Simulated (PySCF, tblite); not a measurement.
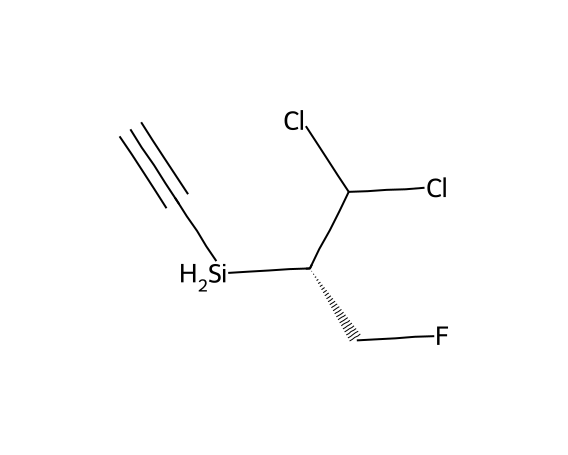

A structural formula.

Give its SMILES.

C#C[SiH2][C@@H](CF)C(Cl)Cl

What is the molecular formula?

C5H7Cl2FSi.

An optimisation with GFN2-xTB gave a structure of which point group?

C1.

The parts below concern this one geometry. Atoms keep their numbers from picture to picture. The computed structure is the end point of a GFN2-xTB optimisation. A GFN2-xTB frequency run at this geometry shows a minimum.

**Geometry**

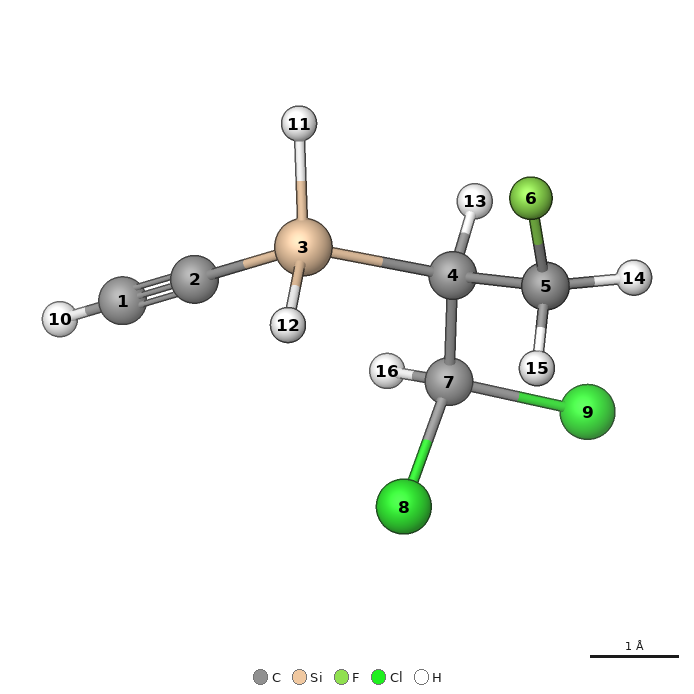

Numbered structure. A GFN2-xTB frequency run at this geometry shows a minimum.

Estimate the angles C2–C1–H10, C2–Si3–H11, C2–Si3–H12, C4–Si3–H11, C4–Si3–H12, C4–C5–H14, C4–C7–Cl9, C4–C7–H16, C5–C4–C7, F6–C5–H14, F6–C5–H15, Cl8–C7–H16.

```tsv
angle	degrees
C2–C1–H10	179.8
C2–Si3–H11	109.9
C2–Si3–H12	110.4
C4–Si3–H11	107.3
C4–Si3–H12	109.9
C4–C5–H14	112.8
C4–C7–Cl9	112.2
C4–C7–H16	111.6
C5–C4–C7	111.8
F6–C5–H14	106.8
F6–C5–H15	106.7
Cl8–C7–H16	106.6
```

**Charges**

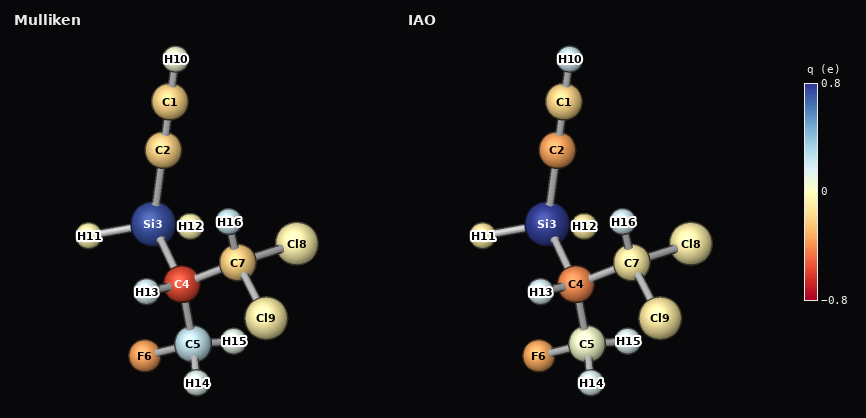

Atomic charges of one calculation by 2 schemes, on one colour scale. A GFN2-xTB frequency run at this geometry shows a minimum. Level of theory: PBE0/pcSseg-1 (PySCF 2.14.0).

On which atom do the schemes disagree most?

On C5 (from 0.04 to 0.24 e).

List the charges (e), one line for each set of equivalent atoms.

```tsv
atom	Mulliken	IAO
C1	−0.19	−0.18
C2	−0.19	−0.33
Si3	0.73	0.77
C4	−0.57	−0.40
C5	0.24	0.04
F6	−0.34	−0.32
C7	−0.20	−0.09
Cl8	−0.05	−0.07
Cl9	−0.06	−0.09
H10	0.07	0.21
H11	−0.05	−0.10
H12	−0.04	−0.10
H13	0.17	0.17
H14	0.13	0.15
H15	0.12	0.15
H16	0.22	0.19
```

**Electronic properties**

A GFN2-xTB frequency run at this geometry shows a minimum. Method: PBE0/pcSseg-1, gas phase (PySCF 2.14.0).

Give the LUMO energy (Kohn–Sham orbital) at this level.

−0.38 eV.

Estimate the HOMO energy (Kohn–Sham orbital).

−8.46 eV.

What is the dipole moment?

1.66 D.

**NMR shielding**

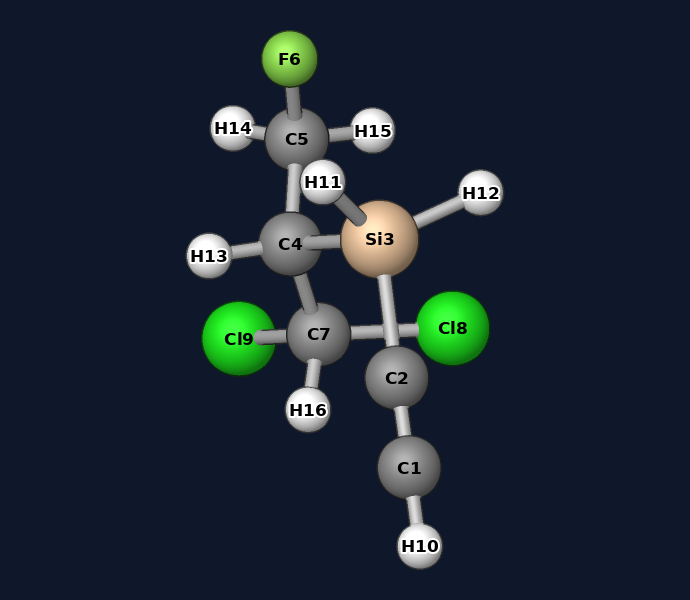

A GFN2-xTB frequency run at this geometry shows a minimum. Method: GIAO PBE0/pcSseg-1 NMR shielding, non-relativistic, gas phase (PySCF 2.14.0). Principal shieldings σ11 ≤ σ22 ≤ σ33, span Ω = σ33 − σ11, skew κ = 3(σiso − σ22)/Ω.

Give the shielding tensors of the C atoms.

| atom | σ11 | σ22 | σ33 | σiso | Ω | κ |
| --- | --- | --- | --- | --- | --- | --- |
| C1 | −7.9 | −3.3 | 251.7 | 80.2 | 259.6 | 0.96 |
| C2 | 8.4 | 10.7 | 289.0 | 102.7 | 280.6 | 0.98 |
| C4 | 126.8 | 141.8 | 164.6 | 144.4 | 37.8 | 0.21 |
| C5 | 62.4 | 79.6 | 161.8 | 101.3 | 99.3 | 0.65 |
| C7 | 61.5 | 109.8 | 126.2 | 99.1 | 64.7 | −0.49 |

Shieldings and span in ppm.

**Bond orders**

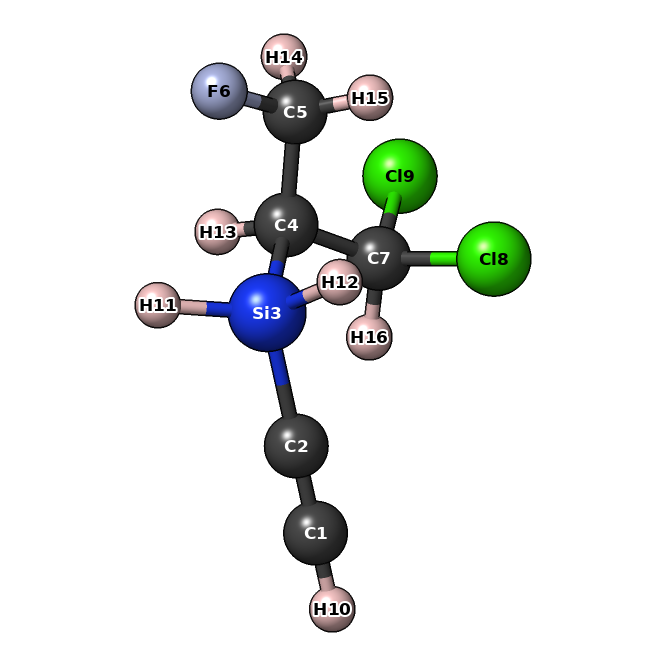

Every bond is drawn as one stick. A GFN2-xTB frequency run at this geometry shows a minimum. Computed with PBE0/pcSseg-1 (PySCF 2.14.0).

List the Mayer bond orders of C1–C2, C2–Si3, Si3–C4, C4–C5, C4–C7, C5–F6, C7–Cl8, C7–Cl9 (bonds between heavy atoms, one of each equivalent set).

```
  bond  Mayer order  length (Å)
 C1–C2         2.55       1.203
C2–Si3         0.91       1.849
Si3–C4         0.80       1.932
 C4–C5         1.00       1.522
 C4–C7         0.98       1.504
 C5–F6         0.86       1.375
C7–Cl8         1.01       1.776
C7–Cl9         1.00       1.793
```

Mulliken values depend strongly on the basis set and can even reverse the polarity of a bond. The geometry is semi-empirical. Around Si such bond lengths and angles can be off by a tenth of an ångström or more and by several degrees, and values that hang on the shape move with them.

Wall time with 16 atoms in the input: PBE0/pcSseg-1 NMR shielding in PySCF, 56 s, on one thread of Arm Neoverse V1. Time covers all that its run computed. The hosts were shared, so times are rough.
